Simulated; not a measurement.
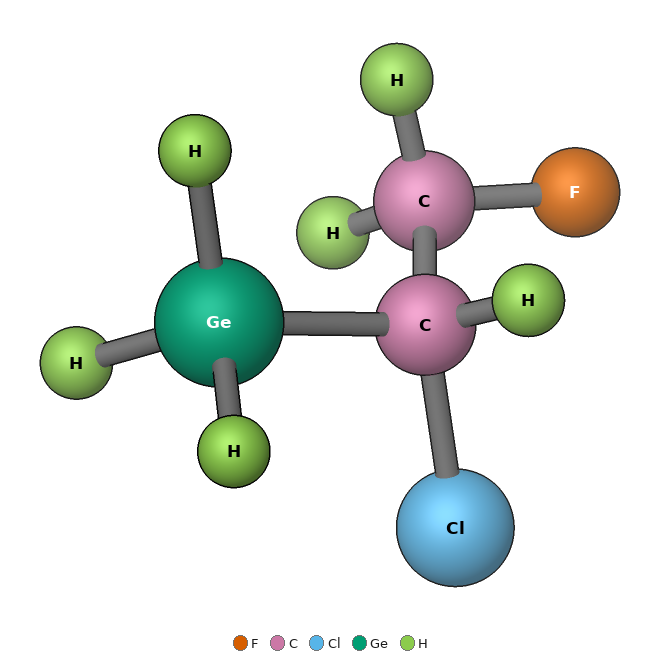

Computed geometry: PBE0-D4/def2-TZVP optimisation. No frequency run is at hand to confirm it as a minimum. Properties computed with RKS B3LYP-D4/def2-TZVPP.

Q: Estimate the dipole moment.

A: 2.51 D.

Q: Estimate the HOMO energy (Kohn–Sham orbital).

A: −7.90 eV.

Q: Give the dispersion correction at this level.

A: −39.3 kJ/mol.

Q: Give the LUMO energy (Kohn–Sham orbital) at this level.

A: −0.09 eV.

Cost: the B3LYP-D4/def2-TZVPP single point behind this (11 atoms in its input) needed 11 s of wall time on 2 threads of AMD EPYC 7R13. The host was shared, and the program was a development build.
